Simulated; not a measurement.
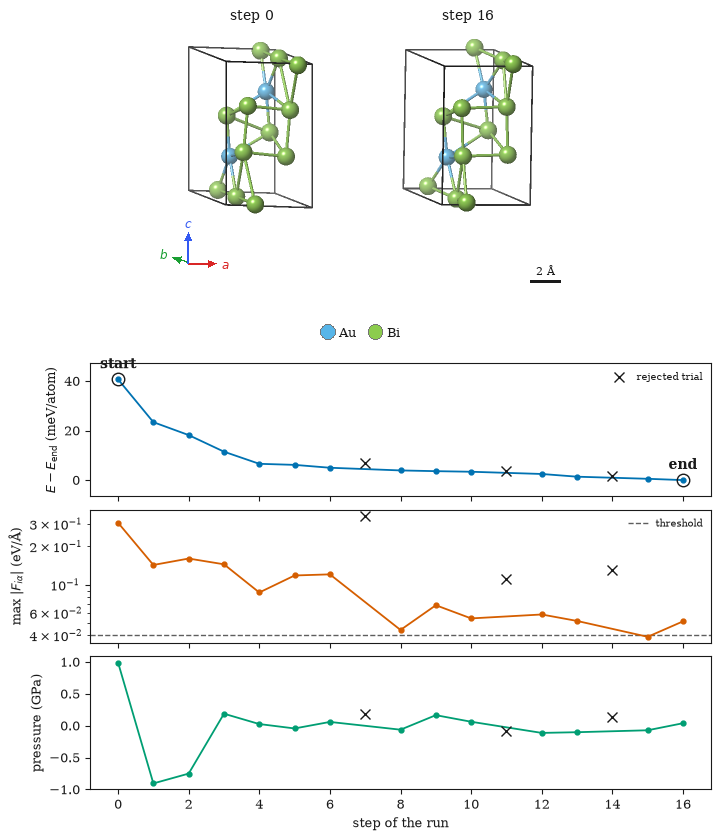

First and last geometry of a relaxation of a crystal of Bi$_{5}$Au (a generated structure, set up in P1) (coarse preliminary run), with the history of the run. A ball-and-stick model of the cell of the calculation, seen slightly off an axis.

Case: elements placed on the bcc lattice with unlike neighbours, relaxed further on a centred mesh.

Level of theory: DFT PBE, scalar-relativistic, plane waves, PAW. Settings: plane-wave cutoff 420 eV; k-point mesh 3 × 4 × 2; occupations gaussian; smearing width 0.1 eV; no spin polarisation; cell and atoms relaxed; force threshold 0.04 eV/Å; at most 25 steps.

Q: Read the history and describe the run.

A: The run was cut off at its time limit before the relaxation converged, so the last structure is only a point on the way. The atom that moves furthest relative to the cell is a Bi atom (0.44 Å along [−2 0 1]). Largest moves by element: Bi 0.44 Å, Au 0.28 Å. Cell: a 6.366 → 6.485 Å (+1.9 %), b 6.228 → 6.386 Å (+2.5 %), c 9.815 → 9.454 Å (−3.7 %), α 90.2° → 88.2°, β 95.8° → 92.6°, γ 90.0° → 90.7°. Volume +1.0 %. Some distances before and after: Au–Bi 3.177 → 3.561 Å, Au–Bi 3.302 → 2.939 Å, Bi–Bi 3.728 → 3.421 Å, Bi–Bi 3.683 → 3.383 Å. Among the angles between lasting bonds that change: Bi–Bi–Bi 179.0° → 152.8°, Bi–Bi–Bi 101.0° → 85.7°, Bi–Bi–Bi 80.2° → 95.0°. The space group stays P1 (No. 1). After 13 accepted moves (16 points after the start) the energy has fallen by 40.7 meV per atom. The largest force component goes from 0.31 to 0.052 eV/Å. Pressure: 0.99 GPa at the start and 0.04 GPa at the end. The line search rejected the trial steps at points 7, 11, 14 of the run, counted from 0.

Run time: the PBE cell relaxation behind this (12 atoms in its input) was stopped at its time limit after 2.9 min of wall time on 4 threads of Intel Xeon 6975P-C (Granite Rapids), with a peak memory of 1.5 GiB. Launch command: `dft run input.yaml --threads 4 --pin off --max-ram 9216MiB --backend cpu --events-out ev --progress --plain --runs-dir out`. The host was shared, and the program was a development build.
